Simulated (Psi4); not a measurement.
# Run report: BSiH₅, property calculation (part 1 of 2)

- system: BSiH₅ (BH2(SiH3)), SMILES [H]B([H])[SiH3]
- method: OMP2/DZ, RHF (Psi4 1.11)

The geometry comes from this level: GFN2-xTB.

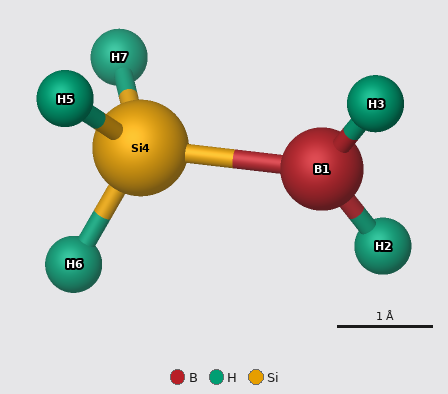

Figure 1. The input geometry (ball-and-stick view, seen at a tilt; atoms are numbered from 1 in the order of the input).

## The input (job.inp)
```
memory 1.6 GB

molecule molecule1 {
  B
  H 1 1.170426
  H 1 1.170492 2 116.5509
  Si 1 1.955895 2 121.70535 3 178.6475
  H 4 1.471576 1 115.06316 2 151.27725
  H 4 1.471814 5 104.35564 1 127.2088
  H 4 1.473832 5 104.90324 6 110.0512
  units angstrom
  no_reorient
  no_com
}

set basis DZ
set mp2_type conv

energy_value, wavefunction = energy("omp2", return_wfn=True)
oeprop(wavefunction, "WIBERG_LOWDIN_INDICES", "NO_OCCUPATIONS", "MAYER_INDICES", "MBIS_CHARGES", title="OMP2")
```

Hardware: 1 thread of AMD EPYC (Zen 3), 64 GiB of memory available, shared host.

Run as:
```bash
psi4 -n 1 job.inp job.out
```

## The program's output
```
Psi4 1.11 release

   => Loading Basis Set <=

    Name: DZ
    Role: ORBITAL
    Keyword: BASIS

         ---------------------------------------------------------
                                   SCF
                              RHF Reference
                        1 Threads,   1525 MiB Core
         ---------------------------------------------------------

  ==> Geometry <==

    Molecular point group: c1
    Full point group: C1

    Geometry (in Angstrom), charge = 0, multiplicity = 1:

       Center              X                  Y                   Z               Mass
    ------------   -----------------  -----------------  -----------------  -----------------
         B           -0.030086361215     1.182146740420     0.730523181009    11.009305360000
         H           -0.030086361215     1.182146740420     1.900949181009     1.007825032230
         H           -0.030086361215     2.229195866694     0.207321834268     1.007825032230
         SI           0.009189701764    -0.481390890682    -0.297399574751    27.976926534650
         H           -0.633223899514    -0.412520710673    -1.619555990224     1.007825032230
         H           -0.625189080448    -1.637173201898     0.356792492118     1.007825032230
         H            1.392140460702    -0.911944506842    -0.569890943766     1.007825032230

  Running in c1 symmetry.

  Rotational constants: A =      2.25532  B =      0.37317  C =      0.35759 [cm^-1]
  Rotational constants: A =  67612.78198  B =  11187.48841  C =  10720.17843 [MHz]
  Nuclear repulsion =   48.520134055900705

  Charge       = 0
  Multiplicity = 1
  Electrons    = 24
  Nalpha       = 12
  Nbeta        = 12

  ==> Algorithm <==

  SCF Algorithm Type is PK.
  DIIS enabled.
  MOM disabled.
  Fractional occupation disabled.
  Guess Type is SAD.
  Energy threshold   = 1.00e-08
  Density threshold  = 1.00e-08
  Integral threshold = 1.00e-12

  ==> Primary Basis <==

  Basis Set: DZ
    Blend: DZ
    Number of shells: 26
    Number of basis functions: 38
    Number of Cartesian functions: 38
    Spherical Harmonics?: false
    Max angular momentum: 1

  ==> Integral Setup <==

  Using in-core PK algorithm.
   Calculation information:
      Number of atoms:                   7
      Number of AO shells:              26
      Number of primitives:             54
      Number of atomic orbitals:        38
      Number of basis functions:        38

      Integral cutoff                 1.00e-12
      Number of threads:                 1

  Performing in-core PK
  Using 549822 doubles for integral storage.
  We computed 60197 shell quartets total.
  Whereas there are 61776 unique shell quartets.

  ==> DiskJK: Disk-Based J/K Matrices <==

    J tasked:                  Yes
    K tasked:                  Yes
    wK tasked:                  No
    Memory [MiB]:             1144
    Schwarz Cutoff:          1E-12

  Minimum eigenvalue in the overlap matrix is 9.7753880941E-03.
  Reciprocal condition number of the overlap matrix is 2.2985089899E-03.
    Using symmetric orthogonalization.

  ==> Pre-Iterations <==

  SCF Guess: Superposition of Atomic Densities via on-the-fly atomic UHF (no occupation information).

   -------------------------
    Irrep   Nso     Nmo
   -------------------------
     A         38      38
   -------------------------
    Total      38      38
   -------------------------

  ==> Iterations <==

                        Total Energy        Delta E     RMS |[F,P]|

   @RHF iter SAD:  -315.59550780648419   -3.15596e+02   0.00000e+00
   @RHF iter   1:  -316.38413891676106   -7.88631e-01   3.97688e-03 ADIIS/DIIS
   @RHF iter   2:  -316.40713398715343   -2.29951e-02   1.03683e-03 ADIIS/DIIS
   @RHF iter   3:  -316.40910756982271   -1.97358e-03   3.14776e-04 ADIIS/DIIS
   @RHF iter   4:  -316.40943955175663   -3.31982e-04   4.83658e-05 DIIS
   @RHF iter   5:  -316.40944673264136   -7.18088e-06   7.69432e-06 DIIS
   @RHF iter   6:  -316.40944689072836   -1.58087e-07   1.76372e-06 DIIS
   @RHF iter   7:  -316.40944689762944   -6.90108e-09   3.58625e-07 DIIS
   @RHF iter   8:  -316.40944689788552   -2.56080e-10   5.17245e-08 DIIS
   @RHF iter   9:  -316.40944689789148   -5.96856e-12   6.78372e-09 DIIS
  Energy and wave function converged.

  ==> Post-Iterations <==

    Orbital Energies [Eh]
    ---------------------

    Doubly Occupied:

       1A    -68.764620     2A     -7.624598     3A     -6.124054
       4A     -4.228610     5A     -4.228352     6A     -4.228256
       7A     -0.768337     8A     -0.667251     9A     -0.522824
      10A     -0.474726    11A     -0.456448    12A     -0.432638

    Virtual:

      13A      0.036262    14A      0.176328    15A      0.190565
      16A      0.223105    17A      0.228096    18A      0.247910
      19A      0.323508    20A      0.361933    21A      0.424644
      22A      0.466091    23A      0.525996    24A      0.541107
      25A      0.544832    26A      0.576721    27A      0.737835
      28A      1.281783    29A      1.298945    30A      1.310178
      31A      1.397645    32A      1.435096    33A      5.355651
      34A      5.364785    35A      5.383351    36A      6.138870
      37A     15.896626    38A    146.425298

    Final Occupation by Irrep:
              A
    DOCC [    12 ]
    NA   [    12 ]
    NB   [    12 ]

  @RHF Final Energy:  -316.40944689789148

   => Energetics <=

    Nuclear Repulsion Energy =             48.5201340559007051
    One-Electron Energy =                -532.8177311951976662
    Two-Electron Energy =                 167.8881502414054978
    Total Energy =                       -316.4094468978914847

Computation Completed

Properties will be evaluated at   0.000000,   0.000000,   0.000000 [a0]

Properties computed using the SCF density matrix

 Multipole Moments:

 ------------------------------------------------------------------------------------
     Multipole            Electronic (a.u.)      Nuclear  (a.u.)        Total (a.u.)
 ------------------------------------------------------------------------------------

 L = 1.  Multiply by 2.5417464519 to convert [e a0] to [Debye]
 Dipole X            :         -0.0933989            0.0978477            0.0044489
 Dipole Y            :          1.0271407           -0.7162715            0.3108692
 Dipole Z            :          0.6375732           -0.4447689            0.1928043
 Magnitude           :                                                    0.3658318

 ------------------------------------------------------------------------------------

	total time  =          2 seconds =       0.03 minutes
 MINTS: Wrapper to libmints.

   Calculation information:
      Number of threads:                 1
      Number of atoms:                   7
      Number of AO shells:              26
      Number of SO shells:              26
      Number of primitives:             54
      Number of atomic orbitals:        38
      Number of basis functions:        38

      Number of irreps:                  1
      Integral cutoff                 1.00e-12
      Number of functions per irrep: [  38 ]

 OEINTS: Overlap, kinetic, potential, dipole, and quadrupole integrals
         stored in file 35.

      Computing two-electron integrals...done
      Computed 254549 non-zero two-electron integrals.
        Stored in file 33.

  Module OCC Options:
  ----------------------------------------------------------------------------
  ACTIVE                        => (empty)
  BASIS_RELATIVISTIC            => (empty)
  BENCH                         => (empty)
  CACHELEVEL                    => (empty)
  CCL_ENERGY                    => (empty)
  CC_MAXITER                    => (empty)
  CC_TYPE                       => (empty)
  CEPA_OS_SCALE                 => (empty)
  CEPA_SOS_SCALE                => (empty)
  CEPA_SS_SCALE                 => (empty)
  CEPA_TYPE                     => (empty)
  CI_TYPE                       => (empty)
  CUBEPROP_BASIS_FUNCTIONS      => (empty)
  CUBEPROP_FILEPATH             => (empty)
  CUBEPROP_ISOCONTOUR_THRESHOLD => (empty)
  CUBEPROP_ORBITALS             => (empty)
  CUBEPROP_TASKS                => (empty)
  CUBIC_BASIS_TOLERANCE         => (empty)
  CUBIC_BLOCK_MAX_POINTS        => (empty)
  CUBIC_GRID_OVERAGE            => (empty)
  CUBIC_GRID_SPACING            => (empty)
  CUTOFF                        => (empty)
  DDX                           => (empty)
  DEBUG                         => (empty)
  DERTYPE                       => (empty)
  DF_BASIS_CC                   => (empty)
  DIE_IF_NOT_CONVERGED          => (empty)
  DIIS_MAX_VECS                 => (empty)
  DIIS_MIN_VECS                 => (empty)
  DKH_ORDER                     => (empty)
  DOCC                          => (empty)
  DO_DIIS                       => (empty)
  DO_LEVEL_SHIFT                => (empty)
  DO_SCS                        => (empty)
  DO_SOS                        => (empty)
  E3_SCALE                      => (empty)
  EA_POLES                      => (empty)
  EKT_EA                        => (empty)
  EKT_IP                        => (empty)
  EP_EA_POLES                   => (empty)
  EP_IP_POLES                   => (empty)
  EP_MAXITER                    => (empty)
  EXTERNAL_POTENTIAL_SYMMETRY   => (empty)
  E_CONVERGENCE                 => 1e-06           !
  FREEZE_CORE                   => (empty)
  FREEZE_CORE_POLICY            => (empty)
  FROZEN_DOCC                   => (empty)
  FROZEN_UOCC                   => (empty)
  INTEGRAL_PACKAGE              => (empty)
  IP_POLES                      => (empty)
  LEVEL_SHIFT                   => (empty)
  LITERAL_CFOUR                 => (empty)
  LS_THC_BASIS_TOLERANCE        => (empty)
  LS_THC_DF                     => (empty)
  LS_THC_PRUNING_SCHEME         => (empty)
  LS_THC_RADIAL_POINTS          => (empty)
  LS_THC_SPHERICAL_POINTS       => (empty)
  LS_THC_S_EPSILON              => (empty)
  LS_THC_WEIGHTS_TOLERANCE      => (empty)
  MAT_NUM_COLUMN_PRINT          => (empty)
  MAX_MOGRAD_CONVERGENCE        => (empty)
  MAX_RADIAL_MOMENT             => (empty)
  MBIS_D_CONVERGENCE            => (empty)
  MBIS_MAXITER                  => (empty)
  MBIS_PRUNING_SCHEME           => (empty)
  MBIS_RADIAL_POINTS            => (empty)
  MBIS_SPHERICAL_POINTS         => (empty)
  MOGRAD_DAMPING                => (empty)
  MOLDEN_WITH_VIRTUAL           => (empty)
  MO_MAXITER                    => (empty)
  MO_READ                       => (empty)
  MO_STEP_MAX                   => (empty)
  MO_WRITE                      => (empty)
  MP2_OS_SCALE                  => (empty)
  MP2_SOS_SCALE                 => (empty)
  MP2_SOS_SCALE2                => (empty)
  MP2_SS_SCALE                  => (empty)
  MP2_TYPE                      => CONV            !
  MP_TYPE                       => (empty)
  NAT_ORBS                      => (empty)
  NUM_FROZEN_DOCC               => (empty)
  NUM_FROZEN_UOCC               => (empty)
  NUM_GPUS                      => (empty)
  OCC_ORBS_PRINT                => (empty)
  OEPROP                        => (empty)
  OPT_METHOD                    => (empty)
  ORBITAL_OPTIMIZER_PACKAGE     => (empty)
  ORB_OPT                       => TRUE            !
  ORB_RESP_SOLVER               => (empty)
  ORTH_TYPE                     => (empty)
  OS_SCALE                      => (empty)
  PARENT_SYMMETRY               => (empty)
  PCG_BETA_TYPE                 => (empty)
  PCG_CONVERGENCE               => (empty)
  PCG_MAXITER                   => (empty)
  PCM                           => (empty)
  PE                            => (empty)
  PRINT                         => (empty)
  PRINT_NOONS                   => (empty)
  PROPERTIES                    => (empty)
  PROPERTIES_ORIGIN             => (empty)
  PUREAM                        => (empty)
  QC_MODULE                     => (empty)
  RAS1                          => (empty)
  RAS2                          => (empty)
  RAS3                          => (empty)
  RAS4                          => (empty)
  RELATIVISTIC                  => (empty)
  RELAXED                       => (empty)
  REMP_A                        => (empty)
  RESTRICTED_DOCC               => (empty)
  RESTRICTED_UOCC               => (empty)
  RMS_MOGRAD_CONVERGENCE        => (empty)
  R_CONVERGENCE                 => (empty)
  SCF_TYPE                      => (empty)
  SCREENING                     => (empty)
  SCS_TYPE                      => (empty)
  SOCC                          => (empty)
  SOS_TYPE                      => (empty)
  SPIN_SCALE_TYPE               => NONE            !
  SS_SCALE                      => (empty)
  SYMMETRIZE                    => (empty)
  TPDM_ABCD_TYPE                => (empty)
  WFN                           => (empty)
  WFN_TYPE                      => OMP2            !
  WRITER_FILE_LABEL             => (empty)
  ZORA_BASIS_TOLERANCE          => (empty)
  ZORA_NR_DEBUG                 => (empty)
  ZORA_PRUNING_SCHEME           => (empty)
  ZORA_RADIAL_POINTS            => (empty)
  ZORA_SPHERICAL_POINTS         => (empty)
```

The Psi4 run behind this (7 atoms in its input) took 11 s of wall time on one thread of AMD EPYC 7R43 (Zen 3). The machine was shared with other jobs.
